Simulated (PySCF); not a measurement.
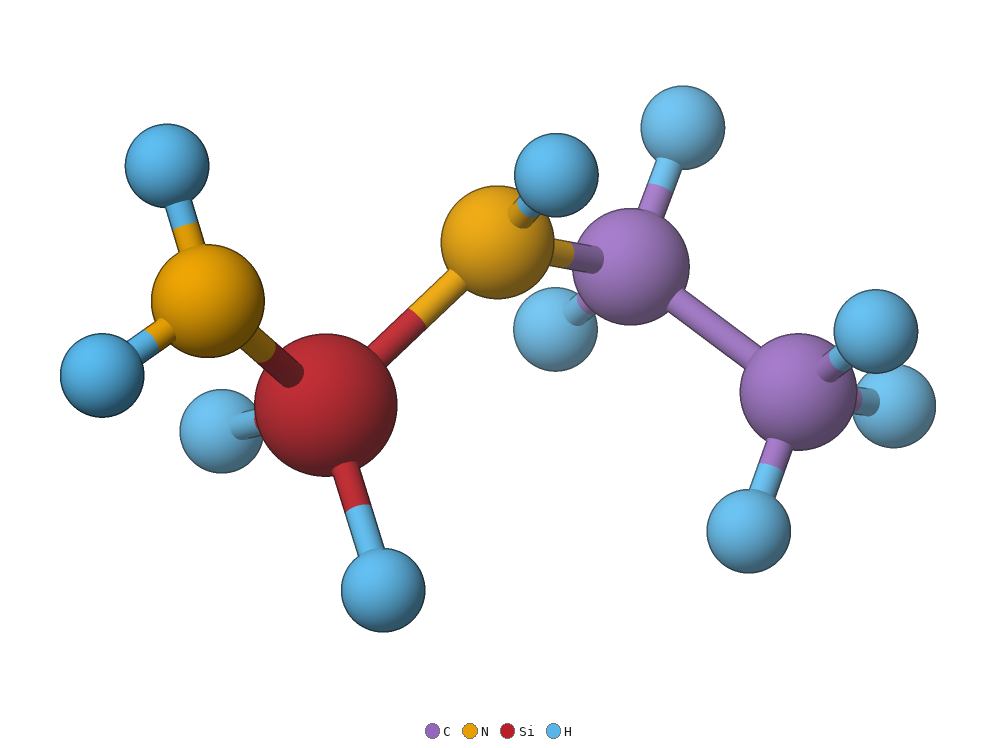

A ball-and-stick model of a molecule.

The computed structure is the end point of a GFN2-xTB optimisation. No frequency run is at hand to confirm it as a minimum.

Identify the structure.

The molecule is C2H10N2Si. Its SMILES string is `CCN[SiH2]N`. It has no ring. Among its groups: Si–H bond, Si–N bond. The point group is C1. Coordination, clear cases only: 2 C tetrahedral; 1 Si tetrahedral.

More results for the same structure follow; atom numbers are the same in all pictures, views and colours differ.

### Geometry

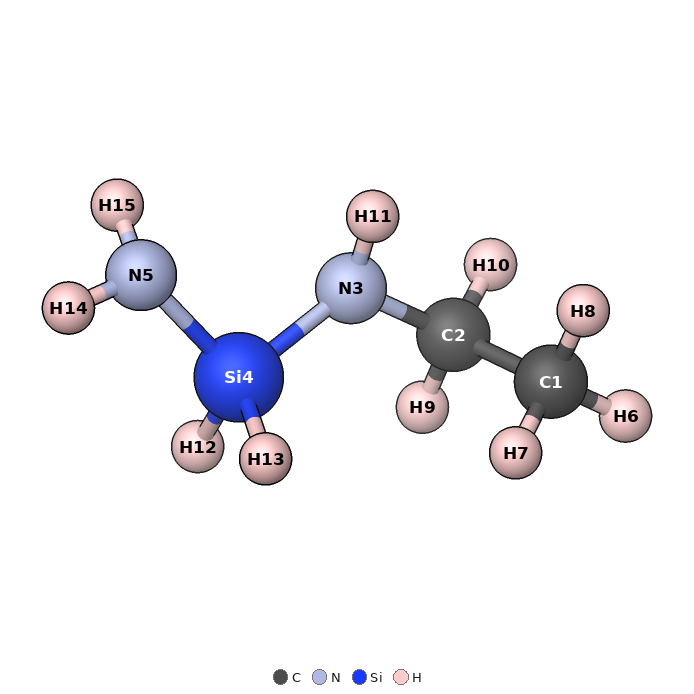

Numbered structure. No frequency run is at hand to confirm it as a minimum.

Estimate the angles C1–C2–N3, C1–C2–H9, C1–C2–H10, C2–C1–H6, C2–N3–Si4, C2–N3–H11, N3–Si4–H12, Si4–N3–H11, Si4–N5–H14, Si4–N5–H15, N5–Si4–H12, N5–Si4–H13.

```
     angle  degrees
  C1–C2–N3    113.6
  C1–C2–H9    109.3
 C1–C2–H10    109.2
  C2–C1–H6    110.4
 C2–N3–Si4    123.0
 C2–N3–H11    111.5
N3–Si4–H12    104.8
Si4–N3–H11    116.2
Si4–N5–H14    116.9
Si4–N5–H15    117.4
N5–Si4–H12    117.7
N5–Si4–H13    104.0
```

### Electronic properties

No frequency run is at hand to confirm it as a minimum. Properties computed with PBE0/def2-SVPD, gas phase (PySCF 2.14.0). Excitations: vertical, linear response.

**What is the HOMO energy (Kohn–Sham orbital)?**

−6.69 eV.

**What is the HOMO–LUMO gap?**

7.19 eV.

**Give the dipole moment at this level.**

0.51 D.

**Estimate the mean static polarisability.**

68.4 bohr³.

### NMR shielding

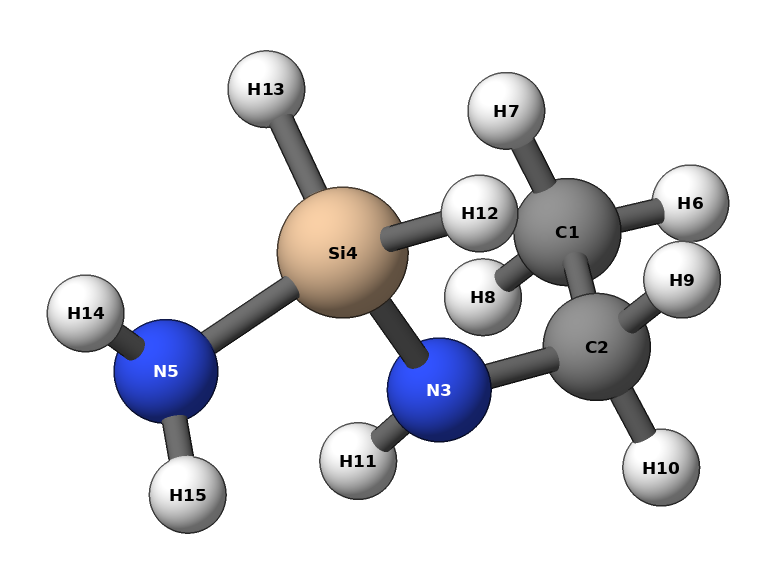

No frequency run is at hand to confirm it as a minimum. Properties computed with GIAO PBE0/pcSseg-1 NMR shielding, non-relativistic, gas phase (PySCF 2.14.0). Principal shieldings σ11 ≤ σ22 ≤ σ33, span Ω = σ33 − σ11, skew κ = 3(σiso − σ22)/Ω.

Give the shielding tensors of the Si atoms.

```tsv
atom	σ11	σ22	σ33	σiso	Ω	κ
Si4	346.4	367.5	437.6	383.8	91.1	0.54
```

Shieldings and span in ppm.

### Charges

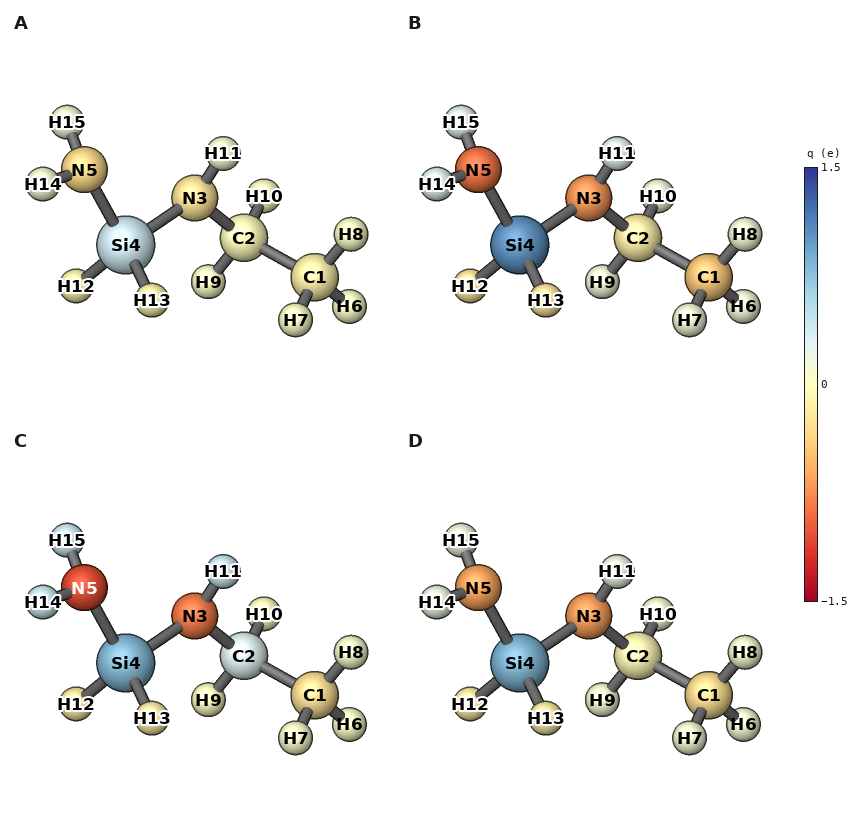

Atomic charges of one calculation by 4 schemes, on one colour scale. No frequency run is at hand to confirm it as a minimum. Level of theory: PBE0/pcSseg-1 (PySCF 2.14.0).

**The schemes are ESP-fitted, Hirshfeld, IAO, Mulliken. Which panel shows which?**

A Hirshfeld, B IAO, C ESP-fitted, D Mulliken.

List the charges (e), one line for each set of equivalent atoms.

```csv
atom,Hirshfeld,IAO,ESP-fitted,Mulliken
C1,−0.13,−0.43,−0.27,−0.29
C2,−0.02,−0.13,0.28,−0.06
N3,−0.25,−0.68,−0.82,−0.66
Si4,0.38,1.01,0.79,0.83
N5,−0.32,−0.84,−1.04,−0.63
H6,0.04,0.14,0.05,0.11
H7,0.04,0.14,0.07,0.11
H8,0.04,0.14,0.07,0.10
H9,0.04,0.13,0.03,0.11
H10,0.04,0.13,0.00,0.11
H11,0.11,0.25,0.39,0.19
H12,−0.10,−0.18,−0.17,−0.15
H13,−0.10,−0.18,−0.15,−0.15
H14,0.11,0.26,0.39,0.19
H15,0.11,0.26,0.38,0.19
```

Mulliken values depend strongly on the basis set and can even reverse the polarity of a bond. The geometry is semi-empirical. Around Si such bond lengths and angles can be off by a tenth of an ångström or more and by several degrees, and values that hang on the shape move with them.

Wall times with 15 atoms in the input: PBE0/pcSseg-1 NMR shielding, 20 s; TDDFT PBE0/def2-SVPD, 24 s. They ran on one thread of Intel Xeon Platinum 8259CL. Each time covers all that its run computed. The hosts were shared with other jobs, which can slow a run.
